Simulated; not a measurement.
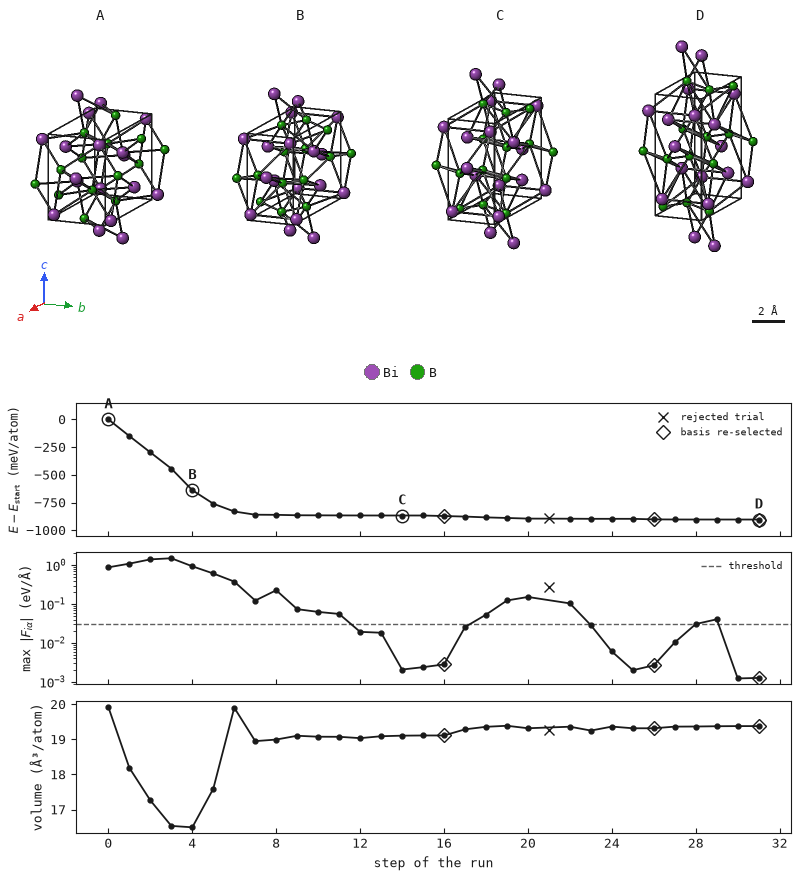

Frames of a relaxation of crystalline BiB (a generated structure, set up in Pnma), marked on the history of the run. The picture is a ball-and-stick view of the cell of the calculation, reduced to other axes, seen slightly off an axis. Lengths and directions refer to the drawn axes.

The start is a swapped structure.

Method: DFT, PAW plane waves, LDA. (plane-wave cutoff 420 eV; k-point mesh 5 × 4 × 7; occupations fermi dirac; smearing width 0.1 eV; no spin polarisation; cell and atoms relaxed; force threshold 0.03 eV/Å; at most 40 steps)

**Describe the path.**

The largest moves relative to the cell, 1.08 Å, are those of B atoms. Largest moves by element: B 1.08 Å, Bi 0.48 Å. The volume changes by −2.7 %, with a 7.397 → 6.258 Å (−15.4 %), b 3.896 → 3.155 Å (−19.0 %), c 5.529 → 7.852 Å (+42.0 %). Some distances before and after: Bi–Bi 3.896 → 3.155 Å, B–B 2.339 → 1.627 Å, B–Bi 2.877 → 3.283 Å, B–Bi 2.900 → 3.270 Å. New near contacts form: B–B (2.34 → 1.63 Å). The space group stays Pnma (No. 62). After 27 accepted moves (31 points after the start) the energy has fallen by 903 meV per atom. The largest force component goes from 0.88 to 0.0013 eV/Å. The pressure goes from −10.40 to 0.01 GPa. The line search rejected the trial step at point 21 of the run, counted from 0. At 3 points the geometry stayed and the basis and grid were re-selected for the new cell (energy shift of 4.9 meV per atom at most each time). The run took of the order of 11 core-minutes on a shared host. Energy changes below include the shifts from bases selected anew. From step 0 to 4: B atoms move most (0.41 Å), volume −17.2 %, energy −638 meV per atom. From step 4 to 14: B atoms move most (0.48 Å), volume +15.8 %, energy −228 meV per atom. From step 14 to 31: Bi atoms move most (0.37 Å), volume +1.4 %, energy −36.5 meV per atom.

```csv
step,"E − E(0), meV/atom","largest force component, eV/Å","pressure, GPa","volume, Å³/atom",note
0,0.00,0.8804,-10.40,19.919,
1,-150.20,1.0953,-5.12,18.188,
2,-297.48,1.4102,-0.94,17.262,
3,-443.79,1.5064,4.79,16.535,
4,-638.41,0.9362,10.46,16.494,
5,-760.26,0.6114,8.62,17.592,
6,-830.67,0.3784,-4.07,19.903,
7,-859.63,0.1230,0.61,18.950,
8,-860.79,0.2264,0.39,18.995,
9,-864.65,0.0739,-0.57,19.103,
10,-865.26,0.0628,-0.17,19.076,
11,-865.95,0.0557,-0.09,19.074,
12,-866.47,0.0193,0.06,19.035,
13,-866.68,0.0183,-0.02,19.090,
14,-866.76,0.0021,0.02,19.106,
16,-871.58,0.0028,0.34,19.111,"same geometry, new basis"
17,-876.46,0.0257,0.23,19.286,
18,-883.76,0.0533,0.21,19.359,
19,-889.03,0.1236,0.00,19.388,
20,-894.68,0.1521,-0.23,19.317,
21,-890.14,0.2686,-0.69,19.264,rejected
22,-895.74,0.1039,-0.35,19.361,
23,-896.66,0.0285,0.36,19.251,
24,-896.69,0.0060,-0.22,19.365,
25,-896.76,0.0020,-0.01,19.317,
27,-902.77,0.0103,0.10,19.364,
28,-903.00,0.0306,0.04,19.367,
29,-903.02,0.0405,0.05,19.375,
30,-903.14,0.0012,0.01,19.379,
31,-903.21,0.0013,0.01,19.379,"same geometry, new basis"
```
